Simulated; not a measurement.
# Ionisation energy of honeycomb GeSe bilayer, like faces together

Honeycomb GeSe bilayer, like faces together between vacuum on both sides (PBE-D3(BJ), 18 × 18 k-points in the plane). The curve is the electrostatic potential energy of an electron, averaged over planes parallel to the surface; zero is the valence edge.

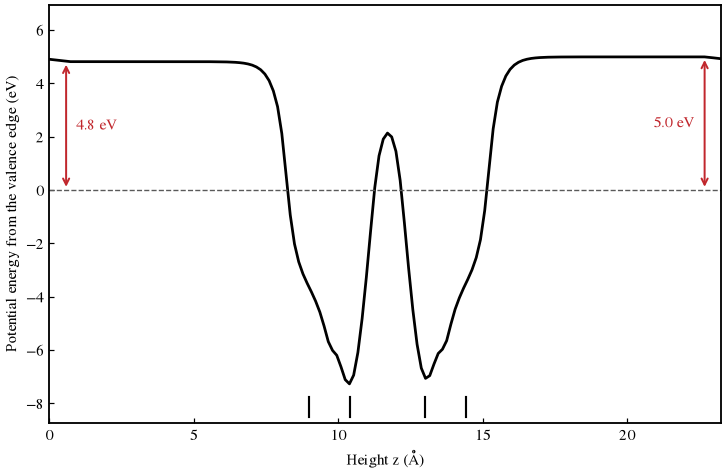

Away from the layers the potential is flat, and its height above the valence edge is the ionisation energy: 5.0 eV on the upper face and 4.8 eV on the lower one. The difference of 0.2 eV is the step that the slab's dipole makes between its two sides. The ticks at the foot mark the four atomic layers, 5.4 Å from the first to the last. Near the atoms the curve depends on how their cores are smoothed; only its flat parts count here. PBE puts the valence edge too high as a rule, so measured ionisation energies tend to be larger. The sheet is a model: the run doesn't tell whether it can be made.

Unless a measurement is named, the values are calculated.

The run (SCF, bands and DOS, PBE-D3(BJ), GeSe, 4 atoms, k-mesh 18×18×1, cutoff 420 eV) took 23 s on 4 threads of Arm Neoverse V1, shared host.
